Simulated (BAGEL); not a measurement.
# ROHF/6-31G(d) (density fitting with qzvpp-jkfit, spherical functions) run of SiH2SClO2 (SMILES O[Si](O)([S])Cl)

Aim: the vertical doublet–quartet gap of SiH2SClO2 at ROHF/6-31G* (density fitting with qzvpp-jkfit, spherical functions), from 2 runs. 

Program for the calculation: BAGEL 1.2.2.

2 further runs of the same task are left out: 2 set aside as unsound or not needed.

## 1. The molecule

The species is SiH2SClO2 (7 atoms), meant as a doublet with charge 0. SMILES: `O[Si](O)([S])Cl`. The coordinates come from a PBE0-D4/def2-TZVP relaxation. This is one conformer, not always the lowest.

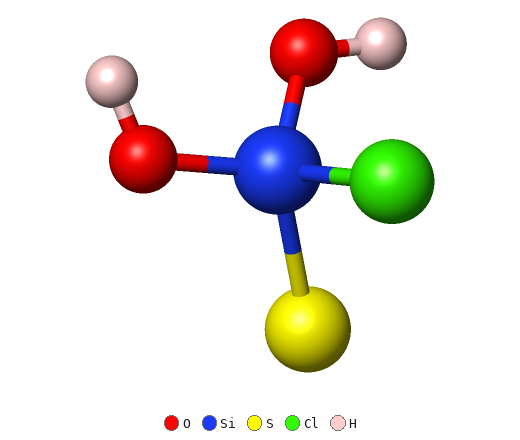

Viewed from a chosen angle; oxygen red, silicon blue, sulfur yellow, chlorine green, hydrogen pink.

## 2. The energy at ROHF/6-31G(d) (density fitting with qzvpp-jkfit, spherical functions)

The input, input.json:

```json
{ "bagel" : [

{
  "title" : "molecule",
  "basis" : "6-31gs.json",
  "df_basis" : "qzvpp-jkfit",
  "angstrom" : true,
  "geometry" : [
    { "atom" : "O", "xyz" : [   -0.721300,    0.390200,    1.089800 ] },
    { "atom" : "Si", "xyz" : [    0.021300,   -0.031700,   -0.297300 ] },
    { "atom" : "O", "xyz" : [    0.987900,   -1.278400,    0.072600 ] },
    { "atom" : "S", "xyz" : [   -1.252400,   -0.496200,   -1.902100 ] },
    { "atom" : "Cl", "xyz" : [    1.072800,    1.560300,   -1.054000 ] },
    { "atom" : "H", "xyz" : [   -1.337800,    1.124200,    1.063500 ] },
    { "atom" : "H", "xyz" : [    1.290700,   -1.336400,    0.981700 ] }
  ]
},
{
  "title" : "rohf",
  "nopen" : 1
},
{
  "title" : "print",
  "file" : "orbitals.molden",
  "orbitals" : true
}

]}
```

The basis set 6-31G* is read from a file made from the Basis Set Exchange's data (not shown).

Command:

```bash
BAGEL_NUM_THREADS=1 BAGEL input.json > input.out
```

Standard output:

```text
* using 1 threads per process

  ===============================================================
  ===============================================================

  *** Geometry ***

  { "atom" : "O", "xyz" : [     -1.363059,      0.737371,      2.059424 ] },
  { "atom" : "Si", "xyz" : [      0.040251,     -0.059904,     -0.561816 ] },
  { "atom" : "O", "xyz" : [      1.866860,     -2.415826,      0.137194 ] },
  { "atom" : "S", "xyz" : [     -2.366693,     -0.937682,     -3.594448 ] },
  { "atom" : "Cl", "xyz" : [      2.027298,      2.948540,     -1.991771 ] },
  { "atom" : "H", "xyz" : [     -2.528076,      2.124430,      2.009724 ] },
  { "atom" : "H", "xyz" : [      2.439070,     -2.525430,      1.855144 ] },

  Number of auxiliary basis functions:      574

  Since a DF basis is specified, we compute 2- and 3-index integrals:
    o Being stored without compression. Storage requirement is 0.034 GB

  Number of basis functions:       86
  Number of electrons      :       65

    * METHOD: MOLECULE                             0.38

  *** Open-shell HF ***

  === Nuclear Repulsion ===
   367.5482869487

      * DIIS with orbital gradients will be used.

  === ROHF iteration (6-31gs.json) ===
      0      -1296.67438567          0.04277161           0.25
      1      -1296.84867316          0.02697769           0.25
      2      -1296.90885438          0.01702085           0.25
      3      -1296.94707255          0.00077423           0.25
      4      -1296.94737730          0.00029900           0.25
      5      -1296.94744402          0.00014574           0.25
      6      -1296.94748356          0.00008975           0.24
      7      -1296.94750466          0.00004838           0.24
      8      -1296.94751043          0.00002662           0.24
      9      -1296.94751195          0.00001128           0.24
     10      -1296.94751209          0.00000660           0.24
     11      -1296.94751217          0.00000511           0.24
     12      -1296.94751223          0.00000467           0.24
     13      -1296.94751230          0.00000451           0.25
     14      -1296.94751240          0.00000429           0.25
     15      -1296.94751265          0.00000370           0.25
     16      -1296.94751306          0.00000222           0.24
     17      -1296.94751328          0.00000134           0.24
     18      -1296.94751335          0.00000090           0.24
     19      -1296.94751336          0.00000045           0.25
     20      -1296.94751336          0.00000019           0.25
     21      -1296.94751337          0.00000012           0.24
     22      -1296.94751337          0.00000007           0.24
     23      -1296.94751337          0.00000005           0.24
     24      -1296.94751337          0.00000002           0.24
     25      -1296.94751337          0.00000001           0.25
     26      -1296.94751337          0.00000001           0.25
    * SCF iteration converged.

    * S^2 (ROHF) is 0.7500

    * Permanent dipole moment:
           (    0.362292,    -0.191084,    -0.906234) a.u.

    * METHOD: ROHF                                 6.87

    * METHOD: PRINT                                0.02

  ===============================================================
```

Wall time 7.5 s (1 thread of Arm Neoverse V1, shared host); peak memory 0.15 GiB.

## 3. The quartet

The input, input.json:

```json
{ "bagel" : [

{
  "title" : "molecule",
  "basis" : "6-31gs.json",
  "df_basis" : "qzvpp-jkfit",
  "angstrom" : "true",
  "geometry" : [
    { "atom" : "O", "xyz" : [      -0.721300,       0.390200,       1.089800 ] },
    { "atom" : "Si", "xyz" : [       0.021300,      -0.031700,      -0.297300 ] },
    { "atom" : "O", "xyz" : [       0.987900,      -1.278400,       0.072600 ] },
    { "atom" : "S", "xyz" : [      -1.252400,      -0.496200,      -1.902100 ] },
    { "atom" : "Cl", "xyz" : [       1.072800,       1.560300,      -1.054000 ] },
    { "atom" : "H", "xyz" : [      -1.337800,       1.124200,       1.063500 ] },
    { "atom" : "H", "xyz" : [       1.290700,      -1.336400,       0.981700 ] }
  ]
},

{
  "title" : "rohf",
  "nopen" : 3
},

{
  "title" : "print",
  "file" : "orbitals.molden",
  "orbitals" : "true"
}

]}
```

The basis set 6-31G* is read from a file made from the Basis Set Exchange's data (not shown).

Command:

```bash
BAGEL_NUM_THREADS=1 BAGEL input.json > input.out
```

Standard output:

```text
* using 1 threads per process

  ===============================================================
  ===============================================================

  *** Geometry ***

  { "atom" : "O", "xyz" : [     -1.363059,      0.737371,      2.059424 ] },
  { "atom" : "Si", "xyz" : [      0.040251,     -0.059904,     -0.561816 ] },
  { "atom" : "O", "xyz" : [      1.866860,     -2.415826,      0.137194 ] },
  { "atom" : "S", "xyz" : [     -2.366693,     -0.937682,     -3.594448 ] },
  { "atom" : "Cl", "xyz" : [      2.027298,      2.948540,     -1.991771 ] },
  { "atom" : "H", "xyz" : [     -2.528076,      2.124430,      2.009724 ] },
  { "atom" : "H", "xyz" : [      2.439070,     -2.525430,      1.855144 ] },

  Number of auxiliary basis functions:      574

  Since a DF basis is specified, we compute 2- and 3-index integrals:
    o Being stored without compression. Storage requirement is 0.034 GB

  Number of basis functions:       86
  Number of electrons      :       65

    * METHOD: MOLECULE                             0.38

  *** Open-shell HF ***

  === Nuclear Repulsion ===
   367.5482869487

      * DIIS with orbital gradients will be used.

  === ROHF iteration (6-31gs.json) ===
      0      -1296.26571176          0.04595691           0.24
      1      -1296.45036428          0.03777762           0.23
      2      -1296.57427624          0.02576311           0.24
      3      -1296.67943338          0.00170835           0.24
      4      -1296.68721488          0.00126007           0.24
      5      -1296.68985812          0.00078308           0.24
      6      -1296.69200675          0.00027799           0.24
      7      -1296.69243251          0.00017315           0.24
      8      -1296.69253471          0.00007501           0.25
      9      -1296.69259392          0.00004081           0.25
     10      -1296.69261764          0.00002762           0.25
     11      -1296.69261698          0.00001386           0.25
     12      -1296.69262419          0.00000652           0.25
     13      -1296.69262488          0.00000404           0.25
     14      -1296.69262539          0.00000215           0.25
     15      -1296.69262516          0.00000140           0.25
     16      -1296.69262506          0.00000087           0.25
     17      -1296.69262492          0.00000059           0.25
     18      -1296.69262488          0.00000040           0.25
     19      -1296.69262489          0.00000026           0.25
     20      -1296.69262493          0.00000015           0.24
     21      -1296.69262498          0.00000008           0.25
     22      -1296.69262502          0.00000006           0.25
     23      -1296.69262501          0.00000004           0.25
     24      -1296.69262502          0.00000002           0.25
     25      -1296.69262502          0.00000002           0.25
     26      -1296.69262502          0.00000001           0.25
     27      -1296.69262501          0.00000001           0.25
    * SCF iteration converged.

    * S^2 (ROHF) is 3.7500

    * Permanent dipole moment:
           (    1.050841,     0.328784,    -0.165113) a.u.

    * METHOD: ROHF                                 7.15

    * METHOD: PRINT                                0.02

  ===============================================================
```

It took 7.8 s on 1 thread of Arm Neoverse V1, shared host; peak memory 0.15 GiB.

## 4. Outcome

At ROHF/6-31G* (density fitting with qzvpp-jkfit, spherical functions):

| quantity | value |
| --- | --- |
| doublet: total energy | -1296.94751 Eh |
| doublet: dipole moment | 2.53 D |
| doublet: ⟨S²⟩ | 0.750 |
| quartet: total energy | -1296.69263 Eh |
| quartet: dipole moment | 2.83 D |
| quartet: ⟨S²⟩ | 3.750 |
| vertical energy of the quartet above the doublet | 6.936 eV |

At this shape the quartet lies 6.94 eV (669 kJ/mol) above the doublet.
